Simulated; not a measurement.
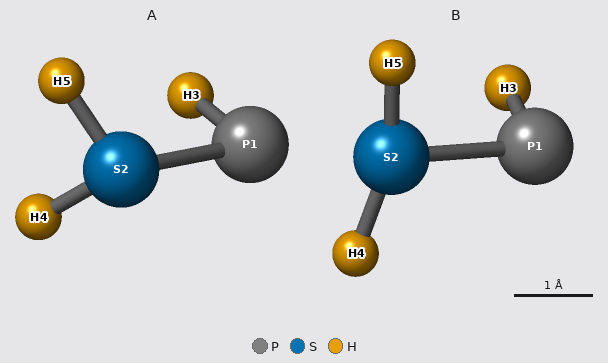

Two geometries of PH3S, drawn at one scale. One is the start of a relaxation, the other its converged end. A ball-and-stick model, seen from a free direction.

Theory: RKS PBE/def2-SVPD. Settings: no spin polarisation; force threshold 0.02 eV/Å; at most 50 steps.

Question: Which of the two is the end point?

Answer: Structure A is the relaxed one. The run was meant to prepare an end point of a later path (hydrogen shift) calculation, from a guessed geometry; whether the relaxed structure still is that end point isn't judged here. Over 8 geometry steps the energy falls by 57.1 kcal/mol. The largest force component goes from 2.4 to 0.012 eV/Å. The largest move after the best rigid fit is that of S2, 0.52 Å. By element the largest moves are S 0.52 Å, H 0.50 Å, P 0.25 Å. Among the contacts that change: P1–H3 1.328 → 1.446 Å, S2–H5 1.331 → 1.392 Å, S2–H4 1.380 → 1.392 Å. Among the angles between lasting bonds that change: H4–S2–H5 159.2° → 90.0°, P1–S2–H5 97.7° → 112.9°, P1–S2–H4 103.0° → 113.0°. The run took about 23 core-seconds on a shared host.
